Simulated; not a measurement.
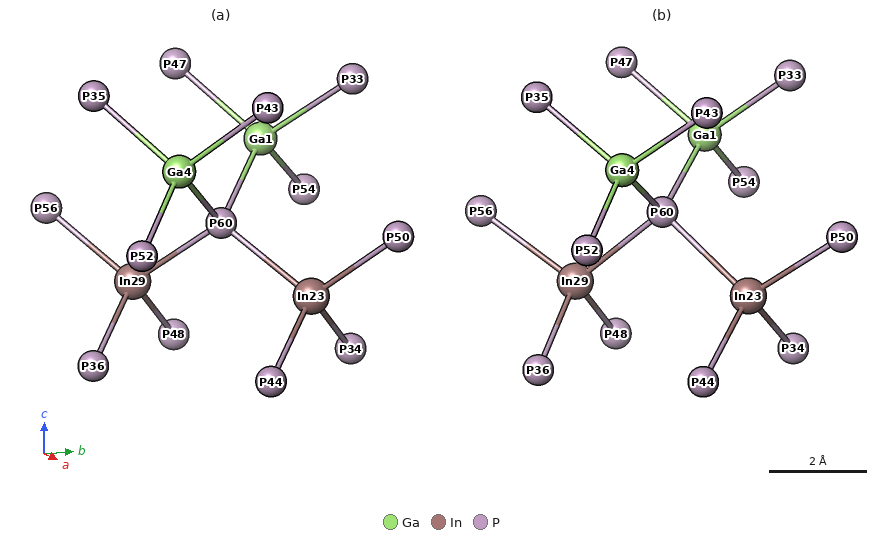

The structure of crystalline Ga12In20P32 (a generated structure, set up in P1) before (left) and after (right) a relaxation, at one scale.

A ball-and-stick model of the atoms within 4.2 Å of the atom that moves most (axes of the cell of the calculation), seen slightly off an axis.

The calculation used DFT, PBEsol, PAW, plane waves. Settings: plane-wave cutoff 420 eV; k-point mesh 1 × 1 × 1; mesh shifted by (0.5, 0.5, 0.5); no spin polarisation; cell relaxed at fixed shape; force threshold 0.03 eV/Å; at most 80 steps.

Q: Describe what moved and what it gained.

A: The atom that moves furthest relative to the cell is P60 (0.22 Å along +c). Largest moves by element: P 0.22 Å, Ga 0.14 Å, In 0.11 Å. The drawn cell changes as follows: a = b = c 11.422 → 11.437 Å (+0.1 %); the volume changes by +0.4 %. Among the contacts that change: Ga4–P43 2.528 → 2.346 Å, Ga1–P33 2.522 → 2.367 Å, In29–P56 2.418 → 2.529 Å, In29–P60 2.445 → 2.549 Å. Bond angles that change, for instance: In23–P60–In29 111.5° → 102.0°, Ga1–P60–Ga4 108.7° → 117.0°, P52–Ga4–P60 109.0° → 115.0°. The space group stays P1 (No. 1). Over 3 geometry steps the energy falls by 54.7 meV per atom. Largest force component: 1.8 eV/Å at the start, 0.029 eV/Å at the end. The pressure goes from 1.41 to 0.04 GPa. The run took about 8 s of wall time on a shared GPU.
